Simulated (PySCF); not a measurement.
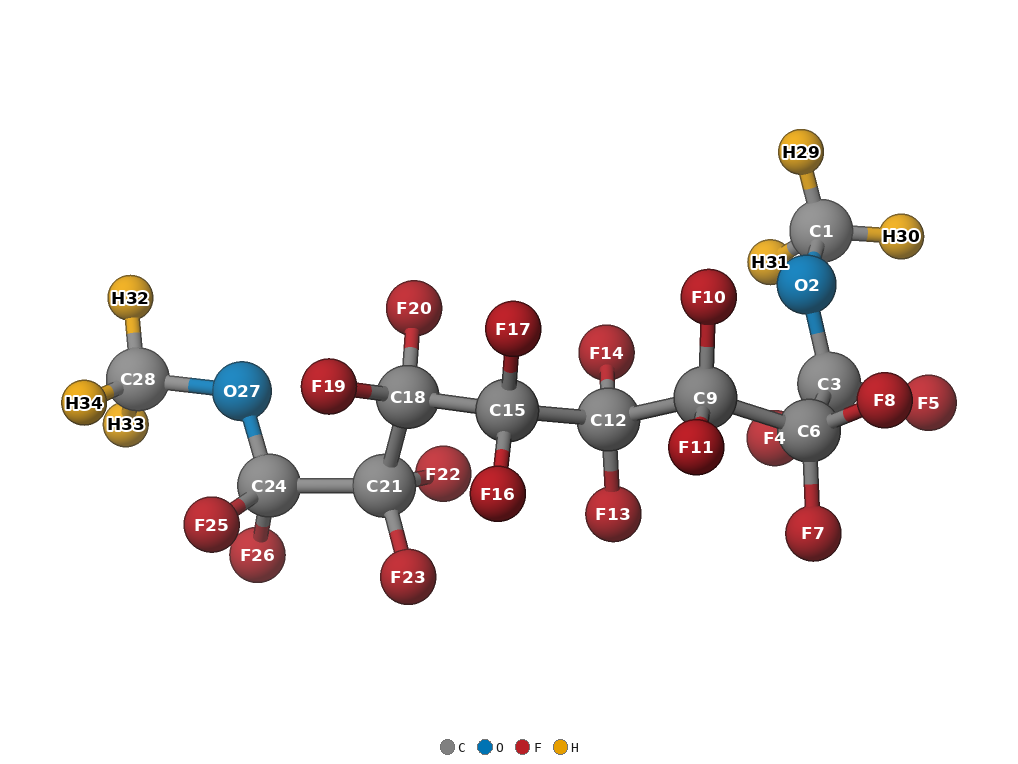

The computed structure is the end point of a GFN2-xTB optimisation. No frequency run is at hand to confirm it as a minimum. Method: delta-SCF UKS SCAN, pcX-2 on the ionised atom, pcseg-1 elsewhere, spin-free X2C (atomic blocks) (PySCF 2.14.0).

Give the core-electron binding energies (to vacuum) of F11 1s, F14 1s, C21 1s.

```csv
atom,level,binding energy (eV)
F11,1s,694.2
F14,1s,694.3
C21,1s,297.0
```

Time and hardware: the PySCF run behind this (34 atoms in its input) needed 3.5 min on 2 threads of Arm Neoverse N1, with a peak memory of 1.3 GiB. The host was shared with other jobs.
